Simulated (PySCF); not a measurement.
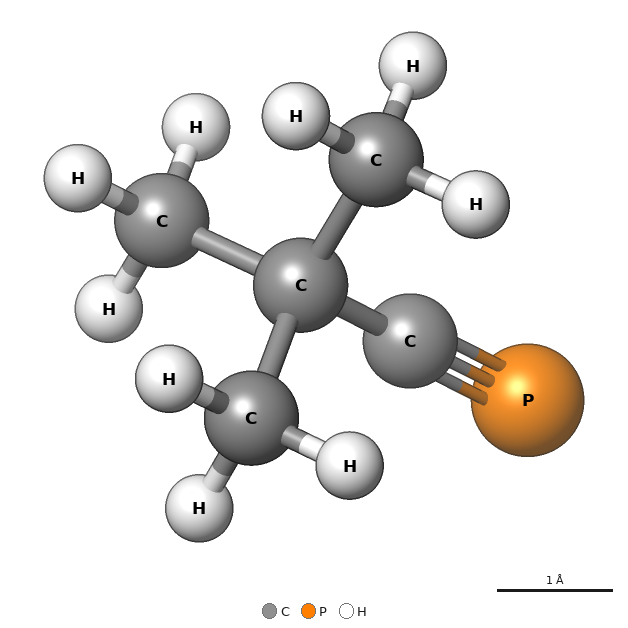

Ball-and-stick drawing of a structure.

The computed structure is the end point of a GFN2-xTB optimisation. No frequency run is at hand to confirm it as a minimum.

Question: Which formula does it have?

Answer: C5H9P, 15 atoms: 5 carbon, 9 hydrogen and 1 phosphorus.

Question: How many bonds of each kind are drawn?

Answer: 9 C–H, 4 C–C, 1 C–P.

Question: How many sets of symmetry-equivalent atoms are there?

Answer: 6: 3 C, 1 C, 1 C, 1 P, 6 H, 3 H.

Question: What is its SMILES?

Answer: CC(C)(C)C#P

Run time: the B3LYP/pcJ-1 indirect spin-spin coupling run behind this (15 atoms in its input) took 54 s on one thread of Arm Neoverse V1, with a peak memory of 1 GiB. The host was shared, so the time is rough.
